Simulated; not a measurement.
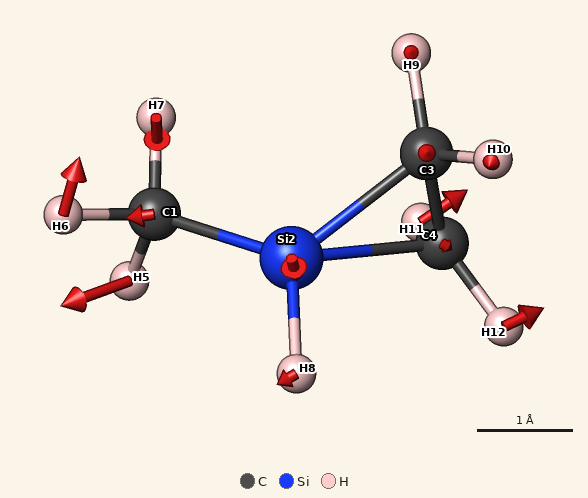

A relaxation of C₃H₈Si (coarse preliminary run). The starting structure is drawn; red arrows show the displacements, magnified 2 times. The two geometries are superimposed by the best rigid fit.

A ball-and-stick model, seen at a tilt.

The start comes from a force field.

All numbers below come from RKS PBE-D4/def2-SVP.

Input file:
```yaml
crystal:
  periodic: [false, false, false]
  atoms:
    - {symbol: C, position_ang: [-1.056500, 1.189100, -0.661500]}
    - {symbol: Si, position_ang: [-0.506300, 0.037400, 0.561300]}
    - {symbol: C, position_ang: [1.253900, -0.291600, 0.713000]}
    - {symbol: C, position_ang: [0.701000, -1.257500, -0.188800]}
    - {symbol: H, position_ang: [-1.716200, 0.740700, -1.456400]}
    - {symbol: H, position_ang: [-1.720900, 2.028800, -0.213800]}
    - {symbol: H, position_ang: [-0.254500, 1.739400, -1.186000]}
    - {symbol: H, position_ang: [-1.429500, -0.618900, 1.452500]}
    - {symbol: H, position_ang: [1.959400, 0.457200, 0.333500]}
    - {symbol: H, position_ang: [1.620900, -0.645900, 1.719500]}
    - {symbol: H, position_ang: [0.769900, -1.171400, -1.230200]}
    - {symbol: H, position_ang: [0.455800, -2.262400, 0.190900]}
basis:
  gaussian: {orbitals: def2-SVP}
hamiltonian: {xc: pbe, dispersion: d4}
relax: {f_tol: 0.03, max_steps: 200}
```

### Atoms of which element are displaced furthest, and by how much?

Hydrogen: up to 0.45 Å, against 0.21 Å for silicon.

### What happened in the run?

Over 6 geometry steps the energy falls by 69.4 kJ/mol. The largest force component goes from 3 to 0.0062 eV/Å. The forces were under the threshold at step 4 (counted from 0), but the run went on from there. The atom that moves furthest after the best rigid fit is H5 (0.45 Å). Largest moves by element: H 0.45 Å, Si 0.21 Å, C 0.16 Å. Among the contacts that change: C3–C4 1.432 → 1.552 Å, C1–Si2 1.768 → 1.881 Å, Si2–C3 1.797 → 1.875 Å, C4–H11 1.047 → 1.104 Å. Among the angles between lasting bonds that change: Si2–C4–H12 109.9° → 119.5°, C1–Si2–C4 111.4° → 120.3°, C4–Si2–H8 109.7° → 117.5°. The run took roughly 40 core-seconds on a shared host.
